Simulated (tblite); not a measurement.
# Geometry relaxation, with input and output: C2H8F2GeS

C2H8F2GeS, computed with GFN2-xTB geometry optimisation, gas phase (tblite 0.8.0).

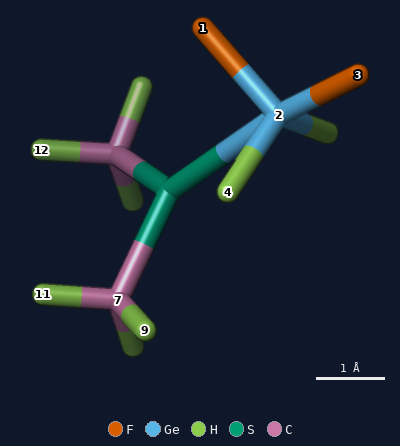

Figure 1. The structure as given in the input (stick view, seen at a tilt; atoms are numbered from 1 in the order of the input). Sticks mark near contacts. Bond lengths as drawn: C–H 1.09 to 1.12 Å, C–S 1.78 to 1.80 Å, F–Ge 1.71 to 1.76 Å, Ge–H 1.50 to 1.53 Å and Ge–S 2.37 Å.

## Input file
```
{"job": {"kind": "relax", "xc": "GFN2-xTB", "basis": "xTB"}, "charge": 0, "multiplicity": 1}
F     -1.245100     1.090700    -0.032100
Ge    -0.021900    -0.107400    -0.022700
F      1.501300     0.763800    -0.104100
H     -0.052200    -0.772500     1.350000
H     -0.149000    -0.951900    -1.261100
S     -1.912400    -1.477700     0.390200
C     -2.160700    -2.768100     1.613400
C     -3.489200    -1.506500    -0.429300
H     -1.230000    -2.852400     2.216300
H     -2.355700    -3.750500     1.151700
H     -3.001100    -2.533300     2.293800
H     -4.329600    -1.280000     0.258000
H     -3.483500    -0.749200    -1.206800
H     -3.680500    -2.496200    -0.910200
```

The first line tells a small driver script what to run in tblite; the rest is the geometry in Å.

Launched with:
```bash
OMP_NUM_THREADS=1 python <driver script> task.json out
```

## What the program printed
```
step      E/eV     max force
  0    -626.70744    2.776
  1    -626.93315    1.778
  2    -627.12846    0.877
  3    -627.19870    0.802
  4    -627.34232    0.856
  5    -627.42523    0.698
  6    -627.51381    0.699
  7    -627.59007    0.660
  8    -627.64916    0.590
  9    -627.68117    0.399
 10    -627.69388    0.283
 11    -627.70473    0.293
 12    -627.71997    0.327
 13    -627.73644    0.376
 14    -627.74999    0.255
 15    -627.75845    0.259
 16    -627.76473    0.220
 17    -627.77156    0.235
 18    -627.77874    0.225
 19    -627.78462    0.184
 20    -627.78975    0.195
 21    -627.79656    0.233
 22    -627.80628    0.331
 23    -627.81711    0.323
 24    -627.82443    0.189
 25    -627.82867    0.130
 26    -627.83265    0.129
 27    -627.83570    0.167
 28    -627.83803    0.107
 29    -627.84052    0.071
 30    -627.84249    0.123
 31    -627.84424    0.144
 32    -627.84541    0.087
 33    -627.84593    0.064
 34    -627.84627    0.051
 35    -627.84671    0.070
 36    -627.84723    0.073
 37    -627.84771    0.061
 38    -627.84810    0.048
 39    -627.84840    0.054
 40    -627.84866    0.054
 41    -627.84890    0.044
 42    -627.84912    0.042
 43    -627.84942    0.074
 44    -627.84998    0.115
 45    -627.85130    0.169
 46    -627.85492    0.244
 47    -627.85526    0.301
 48    -627.86179    0.176
 49    -627.86490    0.155
 50    -627.86421    0.427
 51    -627.87056    0.133
 52    -627.87223    0.115
 53    -627.87670    0.230
 54    -627.87838    0.149
 55    -627.88016    0.096
 56    -627.88132    0.083
 57    -627.88305    0.104
 58    -627.88425    0.108
 59    -627.88522    0.059
 60    -627.88577    0.057
 61    -627.88627    0.066
 62    -627.88698    0.106
 63    -627.88825    0.120
 64    -627.89166    0.116
 65    -627.89368    0.189
 66    -627.89365    0.250
 67    -627.89816    0.156
 68    -627.90216    0.140
 69    -627.91104    0.296
 70    -627.91652    0.135
 71    -627.92143    0.139
 72    -627.92420    0.311
 73    -627.93068    0.171
 74    -627.93476    0.138
 75    -627.94215    0.178
 76    -627.94738    0.185
 77    -627.95288    0.139
 78    -627.95696    0.176
 79    -627.96014    0.199
 80    -627.96380    0.150
 81    -627.97070    0.135
 82    -627.97296    0.151
 83    -627.97553    0.128
 84    -627.97816    0.136
 85    -627.98114    0.117
 86    -627.98377    0.094
 87    -627.98504    0.098
 88    -627.98660    0.086
 89    -627.98831    0.101
 90    -627.99037    0.112
 91    -627.99248    0.118
 92    -627.99465    0.096
 93    -627.99709    0.100
 94    -628.00008    0.126
 95    -628.00397    0.168
 96    -628.00745    0.133
 97    -628.00929    0.079
 98    -628.01017    0.059
 99    -628.01081    0.084
100    -628.01148    0.077
101    -628.01222    0.081
102    -628.01275    0.065
103    -628.01305    0.051
104    -628.01324    0.041
105    -628.01343    0.031
106    -628.01365    0.037
107    -628.01392    0.041
108    -628.01426    0.053
109    -628.01477    0.068
110    -628.01562    0.075
111    -628.01706    0.126
112    -628.01937    0.175
113    -628.02257    0.190
114    -628.02614    0.143
115    -628.02874    0.094
116    -628.02996    0.066
117    -628.03066    0.058
118    -628.03121    0.058
119    -628.03178    0.062
120    -628.03234    0.051
121    -628.03280    0.036
122    -628.03303    0.034
123    -628.03323    0.033
124    -628.03343    0.045
125    -628.03361    0.041
126    -628.03378    0.040
127    -628.03397    0.043
128    -628.03425    0.043
129    -628.03468    0.063
130    -628.03537    0.076
131    -628.03637    0.083
132    -628.03756    0.078
133    -628.03860    0.081
134    -628.03939    0.077
135    -628.04016    0.097
136    -628.04088    0.082
137    -628.04205    0.088
138    -628.04354    0.118
139    -628.04477    0.130
140    -628.04654    0.108
141    -628.04959    0.123
142    -628.05242    0.122
143    -628.04989    0.229
144    -628.05544    0.124
145    -628.05627    0.048
146    -628.05703    0.044
147    -628.05757    0.056
148    -628.05791    0.047
149    -628.05836    0.044
150    -628.05876    0.047
151    -628.05911    0.038
152    -628.05924    0.024
153    -628.05933    0.021
154    -628.05942    0.020
155    -628.05954    0.027
156    -628.05968    0.031
157    -628.05986    0.029
158    -628.06014    0.035
159    -628.06058    0.044
160    -628.06127    0.054
161    -628.06221    0.065
162    -628.06336    0.058
163    -628.06455    0.067
164    -628.06483    0.085
165    -628.06572    0.088
166    -628.06607    0.036
167    -628.06627    0.028
168    -628.06638    0.025
169    -628.06645    0.029
170    -628.06653    0.028
171    -628.06663    0.031
172    -628.06675    0.039
173    -628.06690    0.041
174    -628.06705    0.039
175    -628.06721    0.038
176    -628.06731    0.027
177    -628.06735    0.014
178    -628.06737    0.006
```

## Trajectory as extended XYZ (Å, eV, eV/Å), 7 of the 179 frames kept, from step=0 to step=178
```
14
Properties=species:S:1:pos:R:3:forces:R:3 step=0 energy=-626.70744
F    -1.2451    1.0907   -0.0321    0.1270   0.7090  -0.1760
Ge   -0.0219   -0.1074   -0.0227    1.2620  -0.1340   0.1890
F     1.5013    0.7638   -0.1041   -0.0520   0.1610  -0.0660
H    -0.0522   -0.7725    1.3500    1.1000   0.6080  -0.0210
H    -0.1490   -0.9519   -1.2611    0.5250   0.5490  -0.2400
S    -1.9124   -1.4777    0.3902   -2.2850  -1.5230   0.4100
C    -2.1607   -2.7681    1.6134   -0.0570  -0.8790   1.1100
C    -3.4892   -1.5065   -0.4293   -1.5610  -0.7980  -0.5270
H    -1.2300   -2.8524    2.2163   -0.5970   0.1660  -0.4560
H    -2.3557   -3.7505    1.1517    0.1270   0.5160  -0.0060
H    -3.0011   -2.5333    2.2938    0.4380   0.0360  -0.3910
H    -4.3296   -1.2800    0.2580    0.6050  -0.1260  -0.2390
H    -3.4835   -0.7492   -1.2068    0.1830   0.0570   0.0480
H    -3.6805   -2.4962   -0.9102    0.1830   0.6570   0.3660
14
Properties=species:S:1:pos:R:3:forces:R:3 step=30 energy=-627.84249
F    -0.7723    1.4120   -0.0609    0.0230  -0.0610  -0.0370
Ge    0.4229    0.1664   -0.0644   -0.0570   0.1090   0.0090
F     1.8402    1.1348   -0.2894    0.0370  -0.0220   0.0250
H     0.4955   -0.3768    1.3140    0.0460   0.0150   0.0620
H     0.2994   -0.6287   -1.3105   -0.0380   0.0090  -0.0580
S    -2.1171   -1.7362    0.3725   -0.0020  -0.0180  -0.0280
C    -2.4216   -2.9698    1.6669   -0.0160  -0.0400   0.0190
C    -3.7557   -1.7061   -0.4024   -0.0150  -0.0070  -0.0100
H    -1.5164   -3.0340    2.2610   -0.0120  -0.0140   0.0040
H    -2.6358   -3.9290    1.2055    0.0070  -0.0350  -0.0010
H    -3.2558   -2.6539    2.2863    0.0100   0.0360   0.0170
H    -4.5079   -1.4758    0.3473    0.0220   0.0170  -0.0070
H    -3.7271   -0.9247   -1.1543   -0.0110  -0.0120   0.0000
H    -3.9580   -2.6692   -0.8648    0.0060   0.0250   0.0040
14
Properties=species:S:1:pos:R:3:forces:R:3 step=59 energy=-627.88522
F    -0.8668    1.5725   -0.1261   -0.0270  -0.0420   0.0090
Ge    0.2038    0.2141   -0.0346    0.0520   0.0160  -0.0240
F     1.7530    0.9763   -0.2365   -0.0350   0.0200   0.0270
H     0.1973   -0.2250    1.3844   -0.0030  -0.0090   0.0050
H     0.0235   -0.5603   -1.2860    0.0160   0.0020  -0.0340
S    -1.9323   -2.2213    0.1262    0.0040   0.0030   0.0010
C    -2.3905   -3.0731    1.6644    0.0020  -0.0020  -0.0040
C    -3.5703   -1.6773   -0.4313   -0.0170   0.0150   0.0110
H    -1.4675   -3.2467    2.2084   -0.0340   0.0000   0.0150
H    -2.8647   -4.0231    1.4322   -0.0230   0.0340  -0.0060
H    -3.0585   -2.4382    2.2401    0.0460  -0.0220   0.0140
H    -4.1030   -1.2196    0.3962    0.0190   0.0160   0.0300
H    -3.4105   -0.9414   -1.2120    0.0100  -0.0240  -0.0320
H    -4.1234   -2.5277   -0.8185   -0.0110  -0.0050  -0.0120
14
Properties=species:S:1:pos:R:3:forces:R:3 step=89 energy=-627.98831
F    -1.4833    0.9394   -0.1483   -0.0530  -0.0340   0.0790
Ge   -0.0235    0.0174   -0.0287    0.0110   0.0050   0.0540
F     1.1041    1.3296    0.1254    0.0330  -0.0130  -0.0310
H     0.0592   -0.6281    1.3082   -0.0050   0.0550   0.0370
H     0.2161   -0.5418   -1.3790    0.0370  -0.0490  -0.0420
S    -1.8606   -2.5189   -0.0408   -0.0380  -0.0130  -0.0330
C    -2.3035   -3.0098    1.6524   -0.0610   0.0080  -0.0370
C    -3.3345   -1.5513   -0.4570   -0.0010   0.0410  -0.0190
H    -1.5052   -3.6408    2.0245    0.0620   0.0240   0.0170
H    -3.2276   -3.5794    1.6209   -0.0240   0.0100  -0.0140
H    -2.4240   -2.1308    2.2801    0.0490   0.0220  -0.0200
H    -3.4442   -0.7331    0.2488    0.0050  -0.0010  -0.0100
H    -3.1696   -1.1548   -1.4544   -0.0400  -0.0040   0.0270
H    -4.2134   -2.1887   -0.4451    0.0230  -0.0500  -0.0070
14
Properties=species:S:1:pos:R:3:forces:R:3 step=119 energy=-628.03178
F    -1.5385    0.7129    0.1625    0.0040   0.0000   0.0280
Ge   -0.0340   -0.1522    0.0860   -0.0260   0.0480   0.0290
F     1.0511    1.1984    0.2939    0.0030  -0.0030   0.0130
H     0.1474   -0.8678    1.3803    0.0210   0.0030  -0.0160
H     0.2346   -0.5306   -1.3227   -0.0110  -0.0370  -0.0290
S    -1.9095   -2.4697   -0.1845   -0.0200   0.0060  -0.0150
C    -2.1756   -2.7785    1.5825    0.0500   0.0020  -0.0250
C    -3.4663   -1.6140   -0.5525    0.0080  -0.0560   0.0040
H    -1.3314   -3.3659    1.9290   -0.0160  -0.0100   0.0270
H    -3.0965   -3.3375    1.7121   -0.0130  -0.0080   0.0020
H    -2.2208   -1.8325    2.1181   -0.0100   0.0100  -0.0070
H    -3.6117   -0.8151    0.1678   -0.0060   0.0010  -0.0410
H    -3.3799   -1.2031   -1.5528    0.0040  -0.0020   0.0170
H    -4.2787   -2.3355   -0.5128    0.0080   0.0470   0.0130
14
Properties=species:S:1:pos:R:3:forces:R:3 step=148 energy=-628.05791
F    -1.5209    0.5481    0.7541   -0.0100   0.0000   0.0090
Ge   -0.0536   -0.1620    0.1471   -0.0190   0.0190  -0.0150
F     1.0131    1.1959    0.3893   -0.0030  -0.0010  -0.0160
H     0.4413   -1.1070    1.1839    0.0150  -0.0210  -0.0230
H    -0.1476   -0.2319   -1.3361    0.0140  -0.0020   0.0310
S    -1.8869   -2.5205   -0.1966    0.0170  -0.0090   0.0060
C    -2.1880   -2.6887    1.5827    0.0110   0.0160   0.0030
C    -3.4194   -1.6742   -0.6708    0.0020  -0.0030   0.0190
H    -1.3881   -3.2999    1.9884    0.0030   0.0130  -0.0040
H    -3.1423   -3.1824    1.7367   -0.0090  -0.0050  -0.0040
H    -2.1847   -1.7043    2.0443   -0.0170   0.0020   0.0290
H    -3.4476   -0.6749   -0.2457    0.0380  -0.0270   0.0020
H    -3.4269   -1.6242   -1.7544   -0.0170   0.0140   0.0010
H    -4.2583   -2.2649   -0.3159   -0.0250   0.0030  -0.0390
14
Properties=species:S:1:pos:R:3:forces:R:3 step=178 energy=-628.06737
F    -1.4467    0.4323    0.9853    0.0000   0.0000   0.0030
Ge   -0.0669   -0.1712    0.1138   -0.0020   0.0030  -0.0020
F     0.9662    1.2237    0.2762    0.0000   0.0010  -0.0020
H     0.6326   -1.1659    0.9694    0.0010  -0.0020   0.0030
H    -0.3835   -0.1488   -1.3387   -0.0020   0.0000  -0.0030
S    -1.8619   -2.5493   -0.1328   -0.0020   0.0020   0.0010
C    -2.2561   -2.6837    1.6317   -0.0030   0.0010  -0.0030
C    -3.3457   -1.6679   -0.6890    0.0010   0.0010  -0.0020
H    -1.4156   -3.1740    2.1116    0.0020  -0.0040   0.0010
H    -3.1521   -3.2856    1.7493   -0.0060   0.0010   0.0020
H    -2.4004   -1.6909    2.0480    0.0060   0.0020   0.0010
H    -3.3877   -0.6903   -0.2171    0.0000  -0.0040   0.0020
H    -3.2703   -1.5623   -1.7663    0.0010  -0.0020   0.0040
H    -4.2217   -2.2569   -0.4343    0.0030   0.0010  -0.0050
```

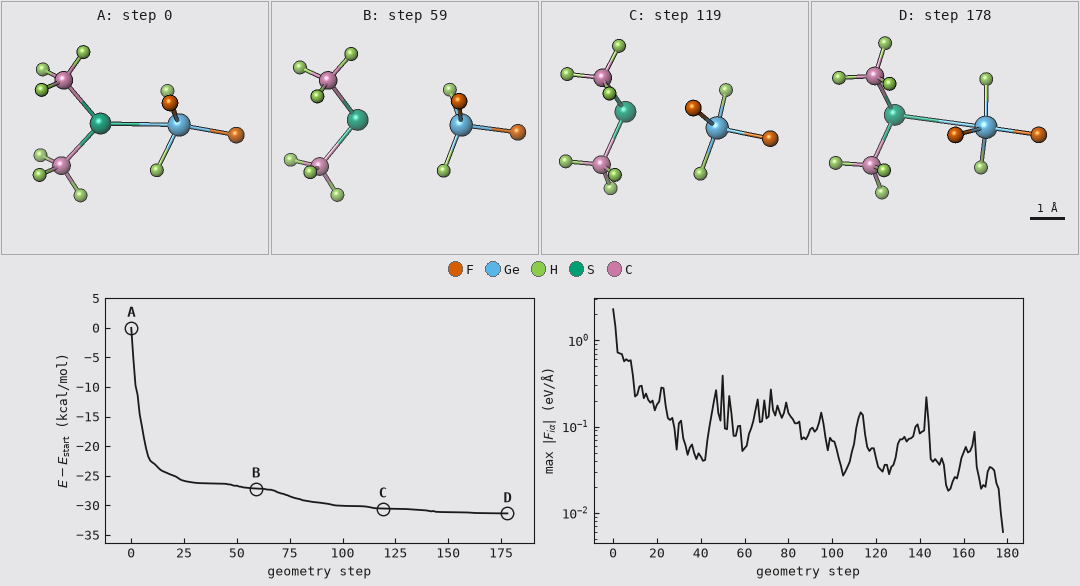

Figure 2. Frames of the relaxation (ball-and-stick view, seen at a tilt) above the curves, on which the letters mark them (steps are counted from 0).

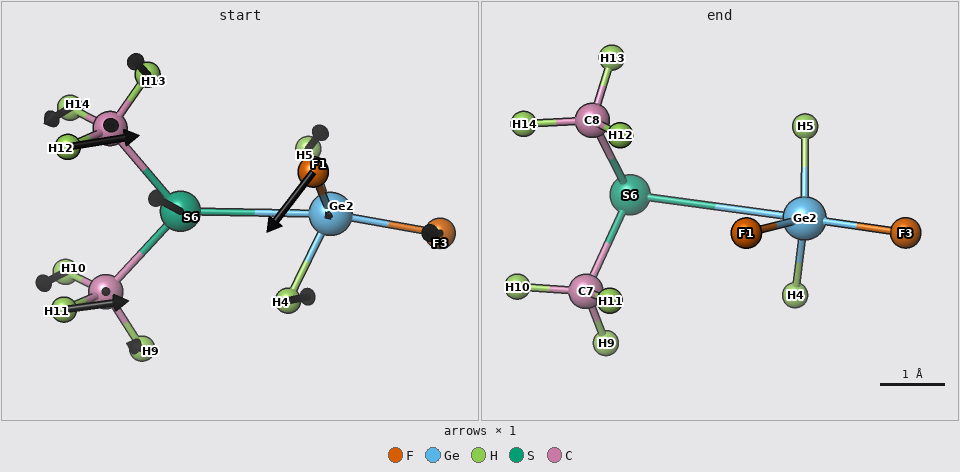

Figure 3. Before (left) and after (right) the relaxation, at one scale (ball-and-stick view, seen at a tilt). The black arrows give the displacements, at true length. Over 178 geometry steps the energy falls by 31.4 kcal/mol. The largest force component goes from 2.3 to 0.006 eV/Å. The largest move after the best rigid fit is that of F1, 1.22 Å. Largest moves by element: F 1.22 Å, S 1.19 Å, H 1.17 Å, C 0.32 Å, Ge 0.12 Å. Among the contacts that change: Ge2–S6 2.371 → 2.990 Å, Ge2–H4 1.526 → 1.487 Å, S6–C8 1.777 → 1.813 Å, C8–H14 1.117 → 1.086 Å. Among the angles that change: Ge2–S6–C7 130.1° → 96.3°, Ge2–S6–C8 129.5° → 97.5°, H4–Ge2–S6 64.9° → 78.3°. (Atoms are counted from 1 in the order of the input.)

## Results in brief

| quantity | value |
| --- | --- |
| outcome | converged |
| total energy | −628.0674 eV |
| hardware | 1 CPU thread, shared host |
| wall time | 2.1 s |
| peak memory | 0.33 GiB |

The bonding changed during the run.

Hardware: one thread of Arm Neoverse V1. The machine was shared with other jobs.
